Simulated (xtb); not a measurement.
# C2H2ClS− (SMILES C=C([S-])Cl): GFN2-xTB

What is the solvation energy at fixed shape (GBSA, h2o) of C2H2ClS− at GFN2-xTB? 

Program for the calculation: xtb 6.7.1 later snapshot.

### 1 Starting point

C2H2ClS−: 6 atoms, total charge -1, spin state singlet. As SMILES, `C=C([S-])Cl`. Geometry: relaxed at GFN2-xTB.

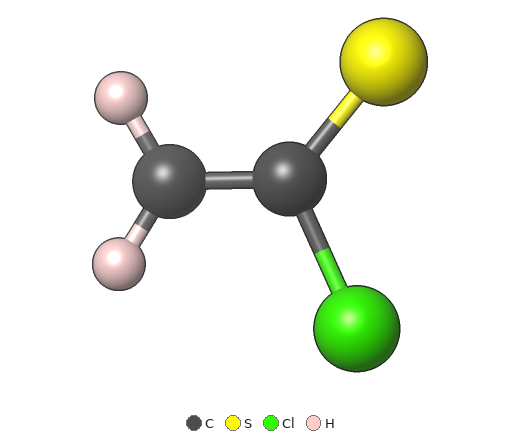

The structure, seen from a chosen angle (carbon dark grey, sulfur yellow, chlorine green, hydrogen pink).

### 2 A single-point energy at GFN2-xTB

The input, .CHRG:

```
-1
```

The input, .UHF:

```
0
```

The input, mol.xyz:

```xyz
6
C2H2ClS
C      0.515470     0.339700     0.483010
C     -0.399320    -0.143860    -0.361180
S     -1.551120     0.653900    -1.267540
Cl    -0.344150    -1.962160    -0.515460
H      1.209740    -0.290050     1.013760
H      0.569380     1.402470     0.647410
```

Launch:

```
$ xtb mol.xyz | tee out.txt
```

Standard output, cut to the lines that bear on the results:

```text
* xtb version 6.7.1
[...]
          :  # basis functions                  30          :
[...]
          :  # electrons                        24          :
[...]
          :  Hamiltonian                  GFN2-xTB          :
[...]
          :  net charge                         -1          :
          :  unpaired electrons                  0          :
[...]
   *** convergence criteria satisfied after 14 iterations ***
[...]
         ::                     SUMMARY                     ::
         :::::::::::::::::::::::::::::::::::::::::::::::::::::
         :: total energy             -13.304879630882 Eh    ::
         :: gradient norm              0.000087969092 Eh/a0 ::
         :: HOMO-LUMO gap              3.409792168777 eV    ::
         ::.................................................::
         :: SCC energy               -13.412723728218 Eh    ::
         :: -> isotropic ES            0.118347547250 Eh    ::
         :: -> anisotropic ES          0.000804677872 Eh    ::
         :: -> anisotropic XC          0.003235441100 Eh    ::
         :: -> dispersion             -0.004606244385 Eh    ::
         :: repulsion energy           0.107844097336 Eh    ::
         :: add. restraining           0.000000000000 Eh    ::
         :: total charge              -1.000000000000 e     ::
         :::::::::::::::::::::::::::::::::::::::::::::::::::::
[...]
        12        2.0000           -0.1600387              -4.3549 (HOMO)
        13                         -0.0347311              -0.9451 (LUMO)
[...]
     #   Z          covCN         q      C6AA      α(0)
     1   6          2.939    -0.148    31.823     9.252
     2   6          2.839     0.171    24.320     8.082
     3  16          1.131    -0.658   169.515    22.016
     4  17          1.048    -0.351   110.510    16.083
     5   1          0.926    -0.012     3.279     2.832
     6   1          0.926    -0.001     3.081     2.745
[...]
     #   Z sym  total        # sym  WBO       # sym  WBO       # sym  WBO
 ---------------------------------------------------------------------------
     1   6      3.944 --     2      1.746     5      0.976     6      0.970
                             3      0.217
     2   6      3.887 --     1      1.746     3      1.331     4      0.802
     3  16      1.650 --     2      1.331     1      0.217
     4  17      0.944 --     2      0.802
     5   1      1.000 --     1      0.976
     6   1      1.000 --     1      0.970
 ---------------------------------------------------------------------------
[...]
molecular dipole:
                 x           y           z       tot (Debye)
 q only:        1.854       0.350       1.641
   full:        2.096       0.296       1.844       7.135
molecular quadrupole (traceless):
[...]
          | TOTAL ENERGY              -13.304879630882 Eh   |
          | GRADIENT NORM               0.000087969092 Eh/α |
          | HOMO-LUMO GAP               3.409792168777 eV   |
           -------------------------------------------------
[...]
```

Standard error:

```text
normal termination of xtb
```

It took 0.034 s on 1 thread of Arm Neoverse N1, shared host.

### 3 A single-point energy at GFN2-xTB (GBSA h2o)

.CHRG is that of step 2.

.UHF is that of step 2.

The input, input.xyz:

```xyz
6

C      0.515470     0.339700     0.483010
C     -0.399320    -0.143860    -0.361180
S     -1.551120     0.653900    -1.267540
Cl    -0.344150    -1.962160    -0.515460
H      1.209740    -0.290050     1.013760
H      0.569380     1.402470     0.647410
```

Launch:

```
$ xtb input.xyz --gfn2 --gbsa h2o --sp | tee out.txt
```

Standard output, cut to the lines that bear on the results:

```text
* xtb version 6.7.1
[...]
      * Solvation model:               GBSA
        Solvent                        h2o
[...]
        Solvent mass                       1.8000E+01 g/mol
[...]
          :  # basis functions                  30          :
[...]
          :  # electrons                        24          :
[...]
          :  Hamiltonian                  GFN2-xTB          :
[...]
          :  net charge                         -1          :
          :  unpaired electrons                  0          :
[...]
   *** convergence criteria satisfied after 14 iterations ***
[...]
         ::                     SUMMARY                     ::
         :::::::::::::::::::::::::::::::::::::::::::::::::::::
         :: total energy             -13.388071721261 Eh    ::
         :: w/o Gsasa/hb/shift       -13.387589015246 Eh    ::
         :: gradient norm              0.011133629434 Eh/a0 ::
         :: HOMO-LUMO gap              3.479938701977 eV    ::
         ::.................................................::
         :: SCC energy               -13.495915818597 Eh    ::
         :: -> isotropic ES            0.122255369641 Eh    ::
         :: -> anisotropic ES          0.000291646859 Eh    ::
         :: -> anisotropic XC          0.003139138171 Eh    ::
         :: -> dispersion             -0.004539428707 Eh    ::
         :: -> Gsolv                  -0.084057482418 Eh    ::
         ::    -> Gelec               -0.083574776403 Eh    ::
         ::    -> Gsasa               -0.002118314855 Eh    ::
         ::    -> Ghb                 -0.000221834286 Eh    ::
         ::    -> Gshift               0.001857443127 Eh    ::
[...]
        12        2.0000           -0.3230485              -8.7906 (HOMO)
        13                         -0.1951631              -5.3107 (LUMO)
[...]
     #   Z          covCN         q      C6AA      α(0)
     1   6          2.939    -0.143    31.669     9.230
     2   6          2.839     0.155    24.643     8.135
     3  16          1.131    -0.704   171.941    22.173
     4  17          1.048    -0.340   110.147    16.057
     5   1          0.926     0.014     2.819     2.625
     6   1          0.926     0.018     2.759     2.598
[...]
          | TOTAL ENERGY              -13.388071721261 Eh   |
          | GRADIENT NORM               0.011133629434 Eh/α |
          | HOMO-LUMO GAP               3.479938701977 eV   |
           -------------------------------------------------
[...]
```

Standard error:

```text
normal termination of xtb
```

It took 0.034 s on 1 thread of Arm Neoverse N1, shared host.

### 4 What came out

At GFN2-xTB:

| quantity | value |
| --- | --- |
| gas phase: total energy | -13.30488 Eh |
| gas phase: HOMO energy | -4.35 eV |
| gas phase: LUMO energy | -0.95 eV |
| gas phase: HOMO–LUMO gap | 3.41 eV |
| gas phase: dispersion energy | -12.09 kJ/mol |
| gas phase: mean polarisability (D4 model) | 61.0 bohr³ |
| GBSA, h2o: total energy | -13.38807 Eh |
| GBSA, h2o: HOMO energy | -8.79 eV |
| GBSA, h2o: LUMO energy | -5.31 eV |
| GBSA, h2o: HOMO–LUMO gap | 3.48 eV |
| GBSA, h2o: dispersion energy | -11.92 kJ/mol |
| GBSA, h2o: solvent term in the energy | -220.7 kJ/mol |
| GBSA, h2o: mean polarisability (D4 model) | 60.8 bohr³ |
| energy change from gas to solvent at fixed shape | -2.264 eV |

In words: The solvent model (GBSA, h2o) lowers the energy by 2.26 eV (−218 kJ/mol) at the same shape. Mulliken charges (gas phase) run from -0.66 on S3 to +0.17 on C2. Mulliken charges (GBSA, h2o) run from -0.70 on S3 to +0.15 on C2.
